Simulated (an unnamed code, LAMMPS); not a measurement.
# Gaps and forces of liquid Na2CO3 at 1140 K (192 atoms) up the ladder of functionals, part 4 of 4

Wanted: a ladder of functionals for liquid Na2CO3 at 1140 K (192 atoms) at one geometry.

unnamed code; Kohn-Sham DFT, PBE, PAW (set soft_2), plane waves.

The cell: 32 C, 96 O and 64 Na. The network of bonds at the start is that of the classical potential that made the cell. Sampling is at Γ alone, for a cell whose shortest periodic width is 14 Å.

So far. Step 9 (Functional PBEsol): Forces differ from the reference by 114 meV/Å r.m.s., 5.5 % of their size; the pressure by -1.7 GPa and the gap by +0.022 eV. Step 10 (Functional B3LYP): Forces differ from the reference by 314 meV/Å r.m.s., 15 % of their size; the pressure by -2.1 GPa and the gap by +1.9 eV. It took 2.4 min and 19 cycles; the reference's time can't be set against it, since the two runs asked for unlike analyses.

## (12) What the reference run shows

With the settings judged, the reference run is read for its physics.

Length of the force by element:

```csv
element,coordination,atoms,mean length of the force (eV/Å),spread,least,most
C,all,32,4.47,2.75,1.38,11.9
Na,all,64,0.661,0.278,0.156,1.46
O,all,96,2.96,2.81,0.306,15.3
```

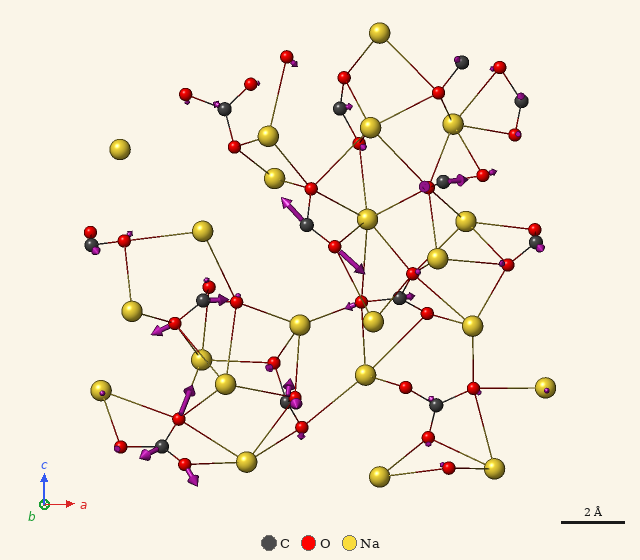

Forces as arrows; the longest in the cell is 15.3 eV/Å. Drawn is a slice 4 Å thick, seen along the normal of the ac plane. Bonds to atoms that aren't drawn are left out.

Löwdin charges by element (they lack the spilled electrons, 0.045 e an atom on average):

```
element  coordination  atoms  mean charge (e)  spread   least    most
      C           all     32            0.639   0.023   0.589   0.697
     Na           all     64            0.790  0.0174   0.764   0.840
      O           all     96           -0.651  0.0475  -0.748  -0.516
```

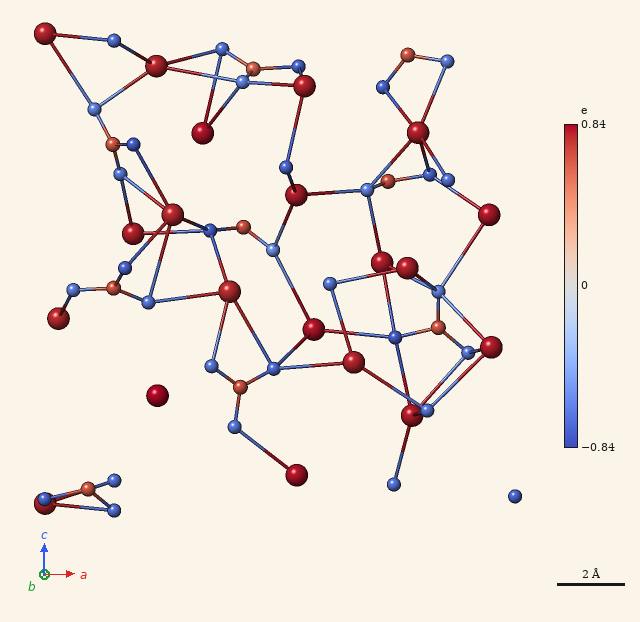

Atoms coloured by Löwdin charge. Drawn is a slice 4 Å thick, seen along the normal of the ac plane. Bonds to atoms that aren't drawn are left out.

States in the cell by windows of 1 eV, zero at the Fermi level; the larger projections on atomic orbitals stand beside the total:

| from (eV) | to (eV) | total | O p | Na s | C p | O s |
| --- | --- | --- | --- | --- | --- | --- |
| -10 | -9 | 46.5 | 26.1 | 1.9 | 0.9 | 12.8 |
| -9 | -8 | 54.6 | 32.8 | 1.2 | 9.5 | 8.6 |
| -8 | -7 | 132.1 | 84.5 | 1.7 | 28.6 | 15.1 |
| -7 | -6 | 22.7 | 14.4 | 0.2 | 5.3 | 2.5 |
| -6 | -5 | 0.0 | 0.0 | 0.0 | 0.0 | 0.0 |
| -5 | -4 | 50.9 | 47.6 | 2.2 | 0.2 | 0.2 |
| -4 | -3 | 159.7 | 153.3 | 3.0 | 0.5 | 0.4 |
| -3 | -2 | 60.1 | 58.6 | 0.5 | 0.1 | 0.1 |
| -2 | -1 | 47.3 | 46.5 | 0.2 | 0.0 | 0.1 |
| -1 | 0 | 2.0 | 2.0 | 0.0 | 0.0 | 0.0 |
| 0 | 1 | 2.0 | 0.1 | 1.4 | 0.0 | 0.3 |
| 1 | 2 | 12.4 | 1.2 | 8.6 | 0.7 | 1.1 |
| 2 | 3 | 26.6 | 3.7 | 15.0 | 3.2 | 1.6 |
| 3 | 4 | 52.3 | 13.0 | 16.3 | 14.1 | 1.5 |
| 4 | 5 | 58.3 | 11.4 | 20.3 | 11.8 | 1.3 |

The curve was stored every 0.100 eV, coarse against its broadening of 0.08 eV, so these counts are rough.

Between -26 and -10 eV lie 571 more states.

The stored curve holds about 1147 of the 1280 electrons; the rest, give or take the few that broadening carries across the Fermi level, lie in deeper levels below its range.

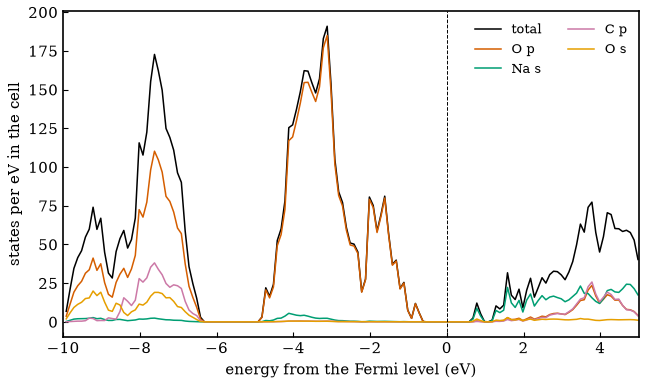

Total and projected density of states, with the broadening of the input.

The levels nearest the highest filled one (over half full), pooled over k-points and spins:

| level less the highest filled one (eV) | occupation |
| --- | --- |
| -0.533 | 2 |
| -0.514 | 2 |
| -0.486 | 2 |
| -0.321 | 2 |
| -0.318 | 2 |
| 0 | 2 |
| 1.60 | 0 |
| 2.12 | 0 |
| 2.37 | 0 |
| 2.37 | 0 |
| 2.45 | 0 |
| 2.62 | 0 |

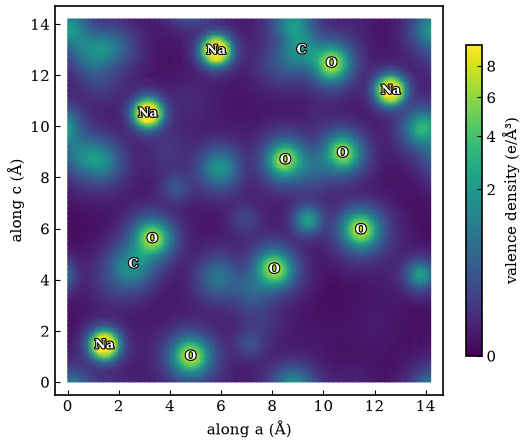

Valence density in the ac plane at fractional y = 0.116, with atoms of O and C and Na within 0.2 Å of it. It is the smooth field of the valence electrons, not physical close to the nuclei. The map starts off the cell's origin, so that atoms lie inside it. The colour scale is stretched toward low values.

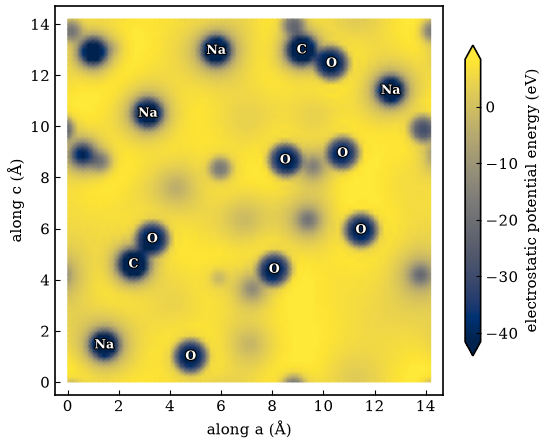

Electrostatic potential energy in the ac plane at fractional y = 0.116, with atoms of O and C and Na within 0.2 Å of it. With pseudopotentials it is smooth inside the atoms' cores, unlike the true potential. The map starts off the cell's origin, so that atoms lie inside it.

Mean Löwdin charges: C +0.64, Na +0.79, O -0.65 e (they miss 0.67 % of the electrons, so they add up to more than the cell's charge). The largest share in the top eV of filled states is O p (99 % of the projected weight), and in the lowest eV of empty states Na s (75 % of the projected weight).

## (13) Distances and neighbours

Bonds and neighbours are counted at the geometry of the runs.

Density 1.97 g/cm³, 14.89 Å³ an atom.

g(r), total and by pair (bins of 0.2 Å):

```
r (Å)  total   O-O  O-Na    O-C  Na-Na  Na-C   C-C
 1.10   0.24  0.00  0.00   1.42   0.00  0.00  0.00
 1.30   3.39  0.00  0.00  20.35   0.00  0.00  0.00
 1.50   0.00  0.00  0.00   0.00   0.00  0.00  0.00
 1.70   0.00  0.00  0.00   0.00   0.00  0.00  0.00
 1.90   0.02  0.06  0.00   0.00   0.00  0.00  0.00
 2.10   0.62  1.68  0.60   0.00   0.00  0.00  0.00
 2.30   1.78  3.05  3.01   0.00   0.00  0.10  0.00
 2.50   1.09  0.04  2.83   0.00   0.00  1.22  0.00
 2.70   0.98  0.03  1.97   0.00   0.30  2.49  0.00
 2.90   0.88  0.44  1.19   0.13   0.60  2.58  0.00
 3.10   0.90  0.54  0.97   0.15   1.22  2.53  0.00
 3.30   0.94  0.99  0.77   0.27   1.43  2.08  0.00
 3.50   0.90  1.02  0.59   0.61   1.54  1.55  0.00
 3.70   1.01  1.31  0.72   0.77   1.45  1.25  0.33
 3.90   0.90  0.82  0.84   1.06   1.10  0.84  0.72
 4.10   1.06  1.04  1.00   1.48   1.36  0.29  1.46
 4.30   1.06  0.95  1.01   1.68   1.15  0.42  1.06
 4.50   1.06  1.27  0.95   1.42   1.16  0.28  1.10
 4.70   1.04  1.11  0.90   1.35   0.98  0.63  2.18
 4.90   0.94  1.08  0.81   1.08   0.88  0.48  2.42
 5.10   1.01  1.08  0.90   1.24   1.02  0.58  1.71
 5.30   1.11  1.17  0.99   1.32   0.95  0.95  2.16
 5.50   0.98  1.09  0.96   1.04   0.85  0.88  0.95
 5.70   1.04  1.10  1.07   1.14   0.67  1.15  0.82
 5.90   1.02  0.89  1.10   0.99   1.06  1.18  0.83
 6.10   0.97  0.96  0.89   0.87   1.01  1.36  0.95
 6.30   1.03  0.99  1.12   0.87   0.91  1.22  0.84
 6.50   1.04  0.98  1.13   0.79   1.18  1.31  0.48
```

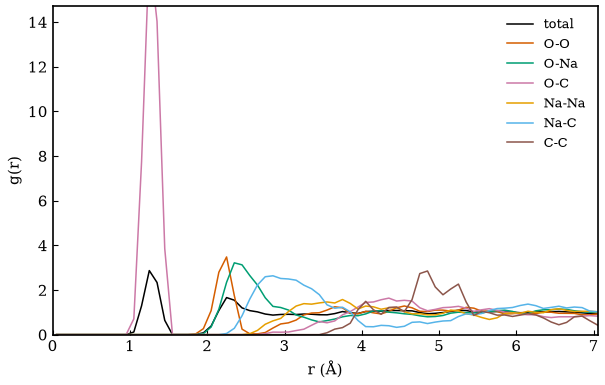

Pair distribution functions, lightly smoothed, with peaks cut at 14.

Bonds by pair of elements; cutoffs follow the first minimum of g(r), held within bounds set by covalent radii, and pairs that aren't listed don't count as bonded:

| pair A-B | cutoff (Å) | bonds | mean length (Å) | spread (Å) | shortest (Å) | B about A | A about B |
| --- | --- | --- | --- | --- | --- | --- | --- |
| O-Na | 3.09 | 354 | 2.58 | 0.252 | 2.06 | 3.69 | 5.53 |
| O-C | 1.73 | 96 | 1.28 | 0.053 | 1.14 | 1 | 3 |

The cutoff for O-Na falls short of the minimum of g(r), so counts run low and odd coordinations can be artefacts.

How many atoms have how many bonded neighbours:

| element | mean | 3 | 4 | 5 | 6 | 7 | 8 |
| --- | --- | --- | --- | --- | --- | --- | --- |
| C | 3 | 32 | 0 | 0 | 0 | 0 | 0 |
| Na | 5.53 | 0 | 8 | 25 | 21 | 9 | 1 |
| O | 4.69 | 6 | 34 | 40 | 16 | 0 | 0 |

First main peaks of g(r), for some of the pairs, lie near 2.2 Å (O-O), 2.4 Å (O-Na), 1.3 Å (O-C) and 2.8 Å (Na-C).

A closer look about O39, which bears the longest force: 8 atoms, nearest first, numbered in the order of the input, with positions taken from that point.

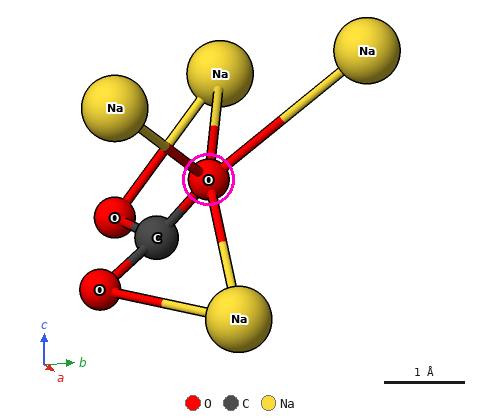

The atoms of the table, within 2.7 Å (arrows a, b, c point along x, y, z); some may hide others; the central atom is ringed.

```csv
atom,x,y,z,distance (Å),bonds,Löwdin charge (e),Fx,Fy,Fz (eV/Å)
O39,0.00,0.00,0.00,0.00,5,-0.57,5.11,10.16,10.21
C37,-0.58,-0.53,-0.83,1.14,3,0.70,-7.28,-6.78,-2.97
O38,0.09,-1.43,-1.33,1.95,5,-0.65,3.38,-5.61,-6.05
O40,-1.91,-0.75,-0.81,2.21,4,-0.73,-0.74,1.94,-0.66
Na144,1.38,-1.55,1.24,2.42,5,0.83,-0.02,0.19,0.30
Na155,2.16,-0.14,-1.38,2.56,6,0.78,-0.17,0.02,-0.71
Na174,0.86,1.84,1.73,2.66,6,0.77,-0.11,0.07,-0.28
Na170,-2.43,0.74,0.86,2.68,6,0.80,0.05,-1.45,-0.19
```

The column of bonds counts only the pairs O-Na within 3.09 Å, O-C within 1.73 Å; other neighbours, such as metal atoms beside each other in a compound, aren't counted, and periodic images can show an atom twice.

## (14) Summary of results

```yaml
free_energy_per_atom: -821.2908 eV/atom
pressure: 3.128 GPa
r_m_s_force_component: 2.089 eV/Å
spacing_of_highest_filled_and_lowest_empty_level: 1.595 eV
wall_time_of_the_8_dft_runs: 8.4 min
```

In words: In order of size, the gap is 1.45 eV (LDA), 1.60 eV (PBE), 1.62 eV (PBEsol), 2.11 eV (r2SCAN), 3.19 eV (HSE06), 3.49 eV (B3LYP) and 3.96 eV (PBE0). Among the changes of functional, dispersion, potentials or spin set against this reference that can be judged, functional PBE0 moves the forces most, by 420 meV/Å r.m.s. (20 %). Left aside here: functional HSE06, support functions (422 meV/Å). The gap changes by +1.60 eV with HSE06.

The highest filled and lowest empty levels differ by 1.60 eV (at Γ alone); a semilocal functional tends to put such gaps too low. In a disordered cell it changes from sample to sample and from frame to frame.

Caveats: The force components of 2.1 eV/Å r.m.s. reflect the temperature of the frame as well as the gap between the generating potential and DFT. The pressure of 3.1 GPa is that of one thermal frame, in which the classical model's bond lengths enter as well as the volume, without the kinetic term.

Wall times in the study that this comes from, which may hold more runs than are used here (Na2CO3, 192 atoms), on shared hosts:

| program | run | level | k-mesh | cutoff | hardware | wall time |
| --- | --- | --- | --- | --- | --- | --- |
| unnamed code | SCF and DOS | PBE | 1×1×1 | 420 eV | 1 × NVIDIA H100 80GB HBM3 with 5 threads of AMD EPYC 7R13 (Zen 3) | 4.4 s |
| unnamed code | SCF and DOS | HSE06 | 1×1×1 | 420 eV | 1 × NVIDIA H100 80GB HBM3 with 5 threads of AMD EPYC 7R13 (Zen 3) | 2.4 min |
| unnamed code | SCF and DOS | r2SCAN | 1×1×1 | 500 eV | 1 × NVIDIA H100 80GB HBM3 with 5 threads of AMD EPYC 7R13 (Zen 3) | 5.8 s |
| unnamed code | SCF and DOS | LDA | 1×1×1 | 420 eV | 1 × NVIDIA H100 80GB HBM3 with 5 threads of AMD EPYC 7R13 (Zen 3) | 3.6 s |
| unnamed code | SCF and DOS | HSE06, medium-accuracy support functions | 1×1×1 | 464 eV | 1 × NVIDIA H100 80GB HBM3 with 5 threads of AMD EPYC 7R13 (Zen 3) | 49 s |
| unnamed code | SCF and DOS | PBE0 | 1×1×1 | 420 eV | 1 × NVIDIA H100 80GB HBM3 with 5 threads of AMD EPYC 7R13 (Zen 3) | 2.4 min |
| unnamed code | SCF and DOS | PBEsol | 1×1×1 | 420 eV | 1 × NVIDIA H100 80GB HBM3 with 5 threads of AMD EPYC 7R13 (Zen 3) | 4 s |
| unnamed code | SCF and DOS | B3LYP | 1×1×1 | 420 eV | 1 × NVIDIA H100 80GB HBM3 with 5 threads of AMD EPYC 7R13 (Zen 3) | 2.4 min |

[Logs are printed without paths, hosts, clocks, repeated set-up lines and the standing remarks that a program may print on its own settings, such as how far it seeks lower states.]

[Hosts, paths, dates, database ids (printed as entryN), source tags and the programs' standing remarks are cut or masked in the printed files.]
